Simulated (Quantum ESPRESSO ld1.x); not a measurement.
Run report: Md²⁺, atomic calculation

- system: the Md²⁺ ion in the configuration [Xe] 4f14 5d10 5f13 6s2 6p5.5 6d0.5 (open shells shared over both j by 2j + 1).
- method: Dirac Kohn-Sham, LDA (Slater exchange, VWN5 correlation), spin-unpolarised, spherical densities, point nucleus (Quantum ESPRESSO ld1.x 7.5)

**Input file**
```
 &input
    zed=101.0,
    iswitch=1,
    rel=2,
    dft='SLA-VWN',
    config='[Hg] 5f13 6p5.5 6d0.5 7s0 7p0',
    rel_dist='average',
    verbosity='high',
    lsmall=.true.,
    prefix='ld1',
    max_out_wfc=37,
    file_charge='ld1.rho',
 /
```

**Output**
```
     Program LD1 v.7.5 starts

     --------------------------- All-electron run ----------------------------

     dirac relativistic calculation

     atomic number is101.00
     dft =SLA-VWN   lsd =0 sic =0 latt =0  beta=0.20 tr2=1.0E-14
     Exchange-correlation= SLA-VWN
                           (   1   2   0   0   0   0   0)
     mesh =2153 r(mesh) =  99.57185 a.u. xmin = -8.00 dx = 0.00800
     1 Ry =  13.60569312 eV, c = 137.03599908

     n l j   nl                  e(Ry)          e(Ha)          e(eV)
     Spin orbit split results
     1 0 0.5 1S 1( 2.00)  -10742.073783201   -5371.036891601-146153.3593988
     2 0 0.5 2S 1( 2.00)   -2082.033545113   -1041.016772557 -28327.5094866
     2 1 0.5 2P 1( 2.00)   -2012.592667120   -1006.296333560 -27382.7182104
     2 1 1.5 2P 1( 4.00)   -1559.566029121    -779.783014560 -21218.9767973
     3 0 0.5 3S 1( 2.00)    -541.279916606    -270.639958303  -7364.4884390
     3 1 0.5 3P 1( 2.00)    -509.918410781    -254.959205390  -6937.7934148
     3 1 1.5 3P 1( 4.00)    -402.988346106    -201.494173053  -5482.9357693
     4 0 0.5 4S 1( 2.00)    -145.740655226     -72.870327613  -1982.9026305
     4 1 0.5 4P 1( 2.00)    -131.285923649     -65.642961824  -1786.2359885
     4 1 1.5 4P 1( 4.00)    -102.108602435     -51.054301218  -1389.2583099
     3 2 1.5 3D 1( 4.00)    -355.592361127    -177.796180563  -4838.0805424
     3 2 2.5 3D 1( 6.00)    -335.242859373    -167.621429687  -4561.2114663
     5 0 0.5 5S 1( 2.00)     -34.507019995     -17.253509998   -469.4919246
     5 1 0.5 5P 1( 2.00)     -28.519539923     -14.259769961   -388.0281082
     5 1 1.5 5P 1( 4.00)     -20.850582652     -10.425291326   -283.6866290
     4 2 1.5 4D 1( 4.00)     -79.849200598     -39.924600299  -1086.4037195
     4 2 2.5 4D 1( 6.00)     -74.711677738     -37.355838869  -1016.5041600
     6 0 0.5 6S 1( 2.00)      -5.771888845      -2.885944423    -78.5305484
     5 2 1.5 5D 1( 4.00)     -12.242563936      -6.121281968   -166.5685680
     5 2 2.5 5D 1( 6.00)     -11.116962502      -5.558481251   -151.2539803
     4 3 2.5 4F 1( 6.00)     -45.345705746     -22.672852873   -616.9597568
     4 3 3.5 4F 1( 8.00)     -43.909685322     -21.954842661   -597.4217036
     5 3 2.5 5F 1( 5.57)      -1.700626603      -0.850313301    -23.1382037
     5 3 3.5 5F 1( 7.43)      -1.540841343      -0.770420672    -20.9642145
     6 1 0.5 6P 1( 1.83)      -3.990011901      -1.995005950    -54.2868775
     6 1 1.5 6P 1( 3.67)      -2.816880908      -1.408440454    -38.3256172
     6 2 1.5 6D 1( 0.20)      -1.072137622      -0.536068811    -14.5871755
     6 2 2.5 6D 1( 0.30)      -1.007001440      -0.503500720    -13.7009526
     7 0 0.5 7S 1( 0.00)      -1.231456801      -0.615728401    -16.7548233
     7 1 0.5 7P 1( 0.00)      -0.887858718      -0.443929359    -12.0799332
     7 1 1.5 7P 1( 0.00)      -0.744271288      -0.372135644    -10.1263267
     Averaged results
     1 0     1S 1( 2.00)  -10742.073783201   -5371.036891601-146153.3593988
     2 0     2S 1( 2.00)   -2082.033545113   -1041.016772557 -28327.5094866
     2 1     2P 1( 6.00)   -1710.574908454    -855.287454227 -23273.5572683
     3 0     3S 1( 2.00)    -541.279916606    -270.639958303  -7364.4884390
     3 1     3P 1( 6.00)    -438.631700997    -219.315850499  -5967.8883178
     4 0     4S 1( 2.00)    -145.740655226     -72.870327613  -1982.9026305
     4 1     4P 1( 6.00)    -111.834376173     -55.917188086  -1521.5842028
     3 2     3D 1(10.00)    -343.382660074    -171.691330037  -4671.9590967
     5 0     5S 1( 2.00)     -34.507019995     -17.253509998   -469.4919246
     5 1     5P 1( 6.00)     -23.406901742     -11.703450871   -318.4671221
     4 2     4D 1(10.00)     -76.766686882     -38.383343441  -1044.4639838
     6 0     6S 1( 2.00)      -5.771888845      -2.885944423    -78.5305484
     5 2     5D 1(10.00)     -11.567203076      -5.783601538   -157.3798153
     4 3     4F 1(14.00)     -44.525122646     -22.262561323   -605.7951550
     5 3     5F 1(13.00)      -1.609320740      -0.804660370    -21.8959241
     6 1     6P 1( 5.50)      -3.207924572      -1.603962286    -43.6460373
     6 2     6D 1( 0.50)      -1.033055913      -0.516527956    -14.0554417
     7 0     7S 1( 0.00)      -1.231456801      -0.615728401    -16.7548233
     7 1     7P 1( 0.00)      -0.792133765      -0.396066882    -10.7775289

     final scf error:  4.6E-15 reached in  37 iterations

     Etot =  -71678.629279 Ry,  -35839.314640 Ha, -975237.433448 eV

     Ekin =   93681.075142 Ry,   46840.537571 Ha, 1274595.959814 eV
     Encl = -190504.085410 Ry,  -95252.042705 Ha,-2591940.124769 eV
     Eh   =   26253.926752 Ry,   13126.963376 Ha,  357202.870655 eV
     Exc  =   -1109.545762 Ry,    -554.772881 Ha,  -15096.139147 eV

     normalization and overlap integrals

     s(1S/1S) =  1.000000  <r> =   0.0118  <r2> =    0.0002  r(max) =   0.0067
     LC norm =  0.84016787 + SC norm =  0.15983213 =  1.00000000
     s(1S/2S) = -0.000000
     s(1S/3S) = -0.000000
     s(1S/4S) = -0.000000
     s(1S/5S) = -0.000000
     s(1S/6S) = -0.000000
     s(1S/7S) = -0.000000
     s(2S/2S) =  1.000000  <r> =   0.0486  <r2> =    0.0029  r(max) =   0.0415
     LC norm =  0.96159988 + SC norm =  0.03840012 =  1.00000000
     s(2S/3S) = -0.000000
     s(2S/4S) = -0.000000
     s(2S/5S) =  0.000000
     s(2S/6S) = -0.000000
     s(2S/7S) = -0.000000
     s(2P/2P) =  1.000000  <r> =   0.0388  <r2> =    0.0019  r(max) =   0.0296
     LC norm =  0.96146749 + SC norm =  0.03853251 =  1.00000000
     s(2P/3P) =  0.000000
     s(2P/4P) =  0.000000
     s(2P/5P) =  0.000000
     s(2P/6P) =  0.000000
     s(2P/7P) =  0.000000
     s(2P/2P) =  1.000000  <r> =   0.0503  <r2> =    0.0031  r(max) =   0.0392
     LC norm =  0.96886429 + SC norm =  0.03113571 =  1.00000000
     s(2P/3P) =  0.000000
     s(2P/4P) =  0.000000
     s(2P/5P) =  0.000000
     s(2P/6P) =  0.000000
     s(2P/7P) =  0.000000
     s(3S/3S) =  1.000000  <r> =   0.1272  <r2> =    0.0187  r(max) =   0.1182
     LC norm =  0.98666252 + SC norm =  0.01333748 =  1.00000000
     s(3S/4S) =  0.000000
     s(3S/5S) =  0.000000
     s(3S/6S) =  0.000000
     s(3S/7S) =  0.000000
     s(3P/3P) =  1.000000  <r> =   0.1188  <r2> =    0.0166  r(max) =   0.1091
     LC norm =  0.98670473 + SC norm =  0.01329527 =  1.00000000
     s(3P/4P) =  0.000000
     s(3P/5P) =  0.000000
     s(3P/6P) =  0.000000
     s(3P/7P) =  0.000000
     s(3P/3P) =  1.000000  <r> =   0.1395  <r2> =    0.0227  r(max) =   0.1291
     LC norm =  0.98890041 + SC norm =  0.01109959 =  1.00000000
     s(3P/4P) =  0.000000
     s(3P/5P) =  0.000000
     s(3P/6P) =  0.000000
     s(3P/7P) =  0.000000
     s(4S/4S) =  1.000000  <r> =   0.2743  <r2> =    0.0851  r(max) =   0.2631
     LC norm =  0.99498078 + SC norm =  0.00501922 =  1.00000000
     s(4S/5S) =  0.000000
     s(4S/6S) =  0.000000
     s(4S/7S) =  0.000000
     s(4P/4P) =  1.000000  <r> =   0.2712  <r2> =    0.0840  r(max) =   0.2589
     LC norm =  0.99508793 + SC norm =  0.00491207 =  1.00000000
     s(4P/5P) =  0.000000
     s(4P/6P) =  0.000000
     s(4P/7P) =  0.000000
     s(4P/4P) =  1.000000  <r> =   0.3106  <r2> =    0.1096  r(max) =   0.2967
     LC norm =  0.99593910 + SC norm =  0.00406090 =  1.00000000
     s(4P/5P) =  0.000000
     s(4P/6P) =  0.000000
     s(4P/7P) =  0.000000
     s(3D/3D) =  1.000000  <r> =   0.1196  <r2> =    0.0168  r(max) =   0.0992
     LC norm =  0.98899581 + SC norm =  0.01100419 =  1.00000000
     s(3D/4D) =  0.000000
     s(3D/5D) =  0.000000
     s(3D/6D) =  0.000000
     s(3D/3D) =  1.000000  <r> =   0.1255  <r2> =    0.0184  r(max) =   0.1040
     LC norm =  0.98950514 + SC norm =  0.01049486 =  1.00000000
     s(3D/4D) =  0.000000
     s(3D/5D) =  0.000000
     s(3D/6D) =  0.000000
     s(5S/5S) =  1.000000  <r> =   0.5556  <r2> =    0.3455  r(max) =   0.5320
     LC norm =  0.99823395 + SC norm =  0.00176605 =  1.00000000
     s(5S/6S) =  0.000000
     s(5S/7S) =  0.000000
     s(5P/5P) =  1.000000  <r> =   0.5719  <r2> =    0.3677  r(max) =   0.5449
     LC norm =  0.99834311 + SC norm =  0.00165689 =  1.00000000
     s(5P/6P) =  0.000000
     s(5P/7P) =  0.000000
     s(5P/5P) =  1.000000  <r> =   0.6547  <r2> =    0.4816  r(max) =   0.6193
     LC norm =  0.99867109 + SC norm =  0.00132891 =  1.00000000
     s(5P/6P) =  0.000000
     s(5P/7P) =  0.000000
     s(4D/4D) =  1.000000  <r> =   0.3039  <r2> =    0.1064  r(max) =   0.2828
     LC norm =  0.99615346 + SC norm =  0.00384654 =  1.00000000
     s(4D/5D) =  0.000000
     s(4D/6D) =  0.000000
     s(4D/4D) =  1.000000  <r> =   0.3150  <r2> =    0.1141  r(max) =   0.2920
     LC norm =  0.99634564 + SC norm =  0.00365436 =  1.00000000
     s(4D/5D) = -0.000000
     s(4D/6D) = -0.000000
     s(6S/6S) =  1.000000  <r> =   1.2269  <r2> =    1.6839  r(max) =   1.1195
     LC norm =  0.99957606 + SC norm =  0.00042394 =  1.00000000
     s(6S/7S) =  0.000000
     s(5D/5D) =  1.000000  <r> =   0.7141  <r2> =    0.5797  r(max) =   0.6550
     LC norm =  0.99889512 + SC norm =  0.00110488 =  1.00000000
     s(5D/6D) =  0.000000
     s(5D/5D) =  1.000000  <r> =   0.7424  <r2> =    0.6265  r(max) =   0.6763
     LC norm =  0.99896732 + SC norm =  0.00103268 =  1.00000000
     s(5D/6D) = -0.000000
     s(4F/4F) =  1.000000  <r> =   0.2972  <r2> =    0.1026  r(max) =   0.2448
     LC norm =  0.99668730 + SC norm =  0.00331270 =  1.00000000
     s(4F/5F) =  0.000000
     s(4F/4F) =  1.000000  <r> =   0.3025  <r2> =    0.1061  r(max) =   0.2488
     LC norm =  0.99676640 + SC norm =  0.00323360 =  1.00000000
     s(4F/5F) = -0.000000
     s(5F/5F) =  1.000000  <r> =   1.0533  <r2> =    1.3626  r(max) =   0.8000
     LC norm =  0.99944229 + SC norm =  0.00055771 =  1.00000000
     s(5F/5F) =  1.000000  <r> =   1.0932  <r2> =    1.4777  r(max) =   0.8129
     LC norm =  0.99947428 + SC norm =  0.00052572 =  1.00000000
     s(6P/6P) =  1.000000  <r> =   1.3657  <r2> =    2.1010  r(max) =   1.2127
     LC norm =  0.99966158 + SC norm =  0.00033842 =  1.00000000
     s(6P/7P) =  0.000000
     s(6P/6P) =  1.000000  <r> =   1.6447  <r2> =    3.0514  r(max) =   1.4346
     LC norm =  0.99977043 + SC norm =  0.00022957 =  1.00000000
     s(6P/7P) = -0.000000
     s(6D/6D) =  1.000000  <r> =   2.4819  <r2> =    7.1327  r(max) =   1.9915
     LC norm =  0.99990791 + SC norm =  0.00009209 =  1.00000000
     s(6D/6D) =  1.000000  <r> =   2.6195  <r2> =    7.9325  r(max) =   2.1062
     LC norm =  0.99991866 + SC norm =  0.00008134 =  1.00000000
     s(7S/7S) =  1.000000  <r> =   3.1146  <r2> =   10.8162  r(max) =   2.7868
     LC norm =  0.99993552 + SC norm =  0.00006448 =  1.00000000
     s(7P/7P) =  1.000000  <r> =   3.7092  <r2> =   15.3856  r(max) =   3.2966
     LC norm =  0.99995384 + SC norm =  0.00004616 =  1.00000000
     s(7P/7P) =  1.000000  <r> =   4.2986  <r2> =   20.6374  r(max) =   3.8685
     LC norm =  0.99996325 + SC norm =  0.00003675 =  1.00000000

     LC charge = 98.04597169 + SC charge =  0.95402831 = 99.00000000

     ------------------------ End of All-electron run ------------------------
```

**Orbitals**

| orbital | occupation | energy (eV) | ⟨r⟩ (bohr) | outer maximum (bohr) |
| --- | --- | --- | --- | --- |
| 1s | 2 | −146153.4 | 0.01178 | 0.00670 |
| 2s | 2 | −28327.5 | 0.04855 | 0.0415 |
| 2p1/2 | 2 | −27382.7 | 0.03876 | 0.0296 |
| 2p3/2 | 4 | −21219.0 | 0.05032 | 0.0392 |
| 3s | 2 | −7364.5 | 0.1272 | 0.118 |
| 3p1/2 | 2 | −6937.8 | 0.1188 | 0.109 |
| 3p3/2 | 4 | −5482.9 | 0.1395 | 0.129 |
| 3d3/2 | 4 | −4838.1 | 0.1196 | 0.0992 |
| 3d5/2 | 6 | −4561.2 | 0.1255 | 0.104 |
| 4s | 2 | −1982.9 | 0.2743 | 0.263 |
| 4p1/2 | 2 | −1786.2 | 0.2712 | 0.259 |
| 4p3/2 | 4 | −1389.3 | 0.3106 | 0.297 |
| 4d3/2 | 4 | −1086.4 | 0.3039 | 0.283 |
| 4d5/2 | 6 | −1016.5 | 0.3150 | 0.292 |
| 4f5/2 | 6 | −616.960 | 0.2972 | 0.245 |
| 4f7/2 | 8 | −597.422 | 0.3025 | 0.249 |
| 5s | 2 | −469.492 | 0.5556 | 0.532 |
| 5p1/2 | 2 | −388.028 | 0.5719 | 0.545 |
| 5p3/2 | 4 | −283.687 | 0.6547 | 0.619 |
| 5d3/2 | 4 | −166.569 | 0.7141 | 0.655 |
| 5d5/2 | 6 | −151.254 | 0.7424 | 0.676 |
| 6s | 2 | −78.531 | 1.227 | 1.12 |
| 6p1/2 | 1.833 | −54.287 | 1.366 | 1.21 |
| 6p3/2 | 3.667 | −38.326 | 1.645 | 1.43 |
| 5f5/2 | 5.571 | −23.138 | 1.053 | 0.800 |
| 5f7/2 | 7.429 | −20.964 | 1.093 | 0.813 |
| 7s | 0 | −16.755 | 3.115 | 2.79 |
| 6d3/2 | 0.2 | −14.587 | 2.482 | 1.99 |
| 6d5/2 | 0.3 | −13.701 | 2.619 | 2.11 |
| 7p1/2 | 0 | −12.080 | 3.709 | 3.30 |
| 7p3/2 | 0 | −10.126 | 4.299 | 3.87 |

**Slater integrals of the outer shells (hartree)**

| integral | value |
| --- | --- |
| F0(7p3/2,7p3/2) | 0.2093 |
| F2(7p3/2,7p3/2) | 0.1153 |
| F0(7p3/2,7p1/2) | 0.2234 |
| F2(7p3/2,7p1/2) | 0.1196 |
| G0(7p3/2,7p1/2) | 0.2010 |
| G2(7p3/2,7p1/2) | 0.1130 |
| F0(7p3/2,6d5/2) | 0.2453 |
| F2(7p3/2,6d5/2) | 0.0999 |
| G1(7p3/2,6d5/2) | 0.0643 |
| G3(7p3/2,6d5/2) | 0.0488 |
| F0(7p3/2,6d3/2) | 0.2479 |
| F2(7p3/2,6d3/2) | 0.0960 |
| G1(7p3/2,6d3/2) | 0.0551 |
| G3(7p3/2,6d3/2) | 0.0432 |

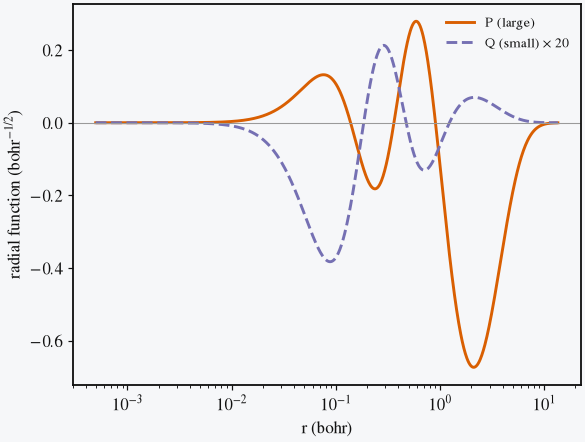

Fig. 1: The large and small radial components of one occupied spinor. It is 6d5/2. The spinor has κ = −3: the large component has l = 2 and 3 radial nodes (r = 0.139, 0.362 and 0.908 bohr), the small one has l = 3. The small component carries 0.0081 % of the norm; ⟨r⟩ = 2.62 bohr and the eigenvalue is −13.7 eV. The nodes of P give n − l − 1 and its extent picks the shell; Q has as many nodes as P for κ < 0 and one more for κ > 0.

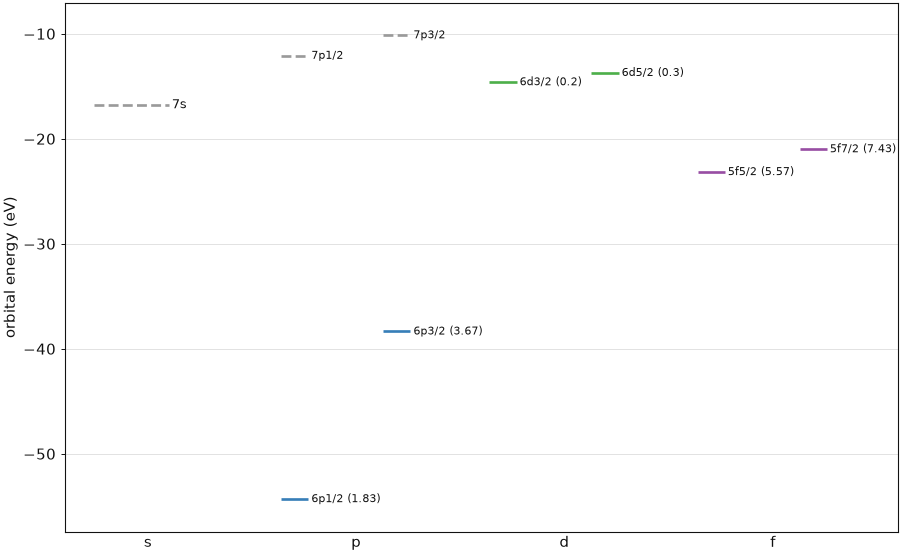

Fig. 2: The outer levels are drawn (occupations in brackets, the lower j at the left of each column, empty levels dashed). The highest occupied level is 6d5/2 at −13.7 eV. From the top down the occupied levels run 6d5/2 (−13.7 eV), 6d3/2 (−14.6 eV), 5f7/2 (−21.0 eV), 5f5/2 (−23.1 eV), 6p3/2 (−38.3 eV), 6p1/2 (−54.3 eV). The lowest empty level drawn is 7s at −16.8 eV, below the highest occupied one, so this filling isn't the aufbau one. Spin-orbit splittings: 7p 1.95 eV, 6d 0.886 eV, 5f 2.17 eV, 6p 16.0 eV. The order isn't aufbau: the empty 7s level lies under the highest occupied one.

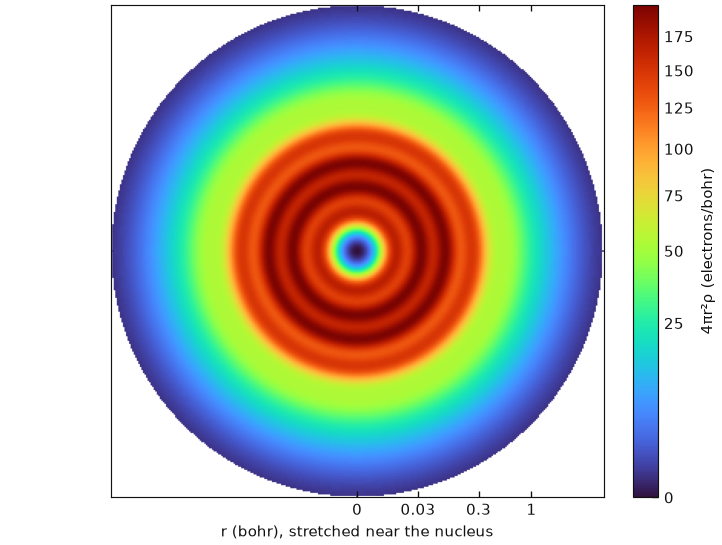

Fig. 3: The radial density 4πr²ρ as a disc about the nucleus, with the radius drawn as r to the power 0.3. There are 4 maxima, at r = 0.00725, 0.0365, 0.103 and 0.251 bohr, parted by minima at 0.0157, 0.0644 and 0.181 bohr, inside which lie 2.1, 10.8 and 30.3 electrons. The configuration has 6 principal shells, so not every shell has a maximum of its own.

**Results in brief**

| quantity | value |
| --- | --- |
| outcome | converged |
| total energy | −35839.3146 hartree |
| kinetic energy | 46840.5376 hartree |
| electron–nucleus energy | −95252.0427 hartree |
| Hartree energy | 13126.9634 hartree |
| exchange–correlation energy | −554.772881 hartree |
| radius at density 0.001 e/bohr³ | 3.66 bohr |
| SCF iterations | 37 |
| hardware | 1 CPU thread, shared host |
| wall time | 1.8 s |
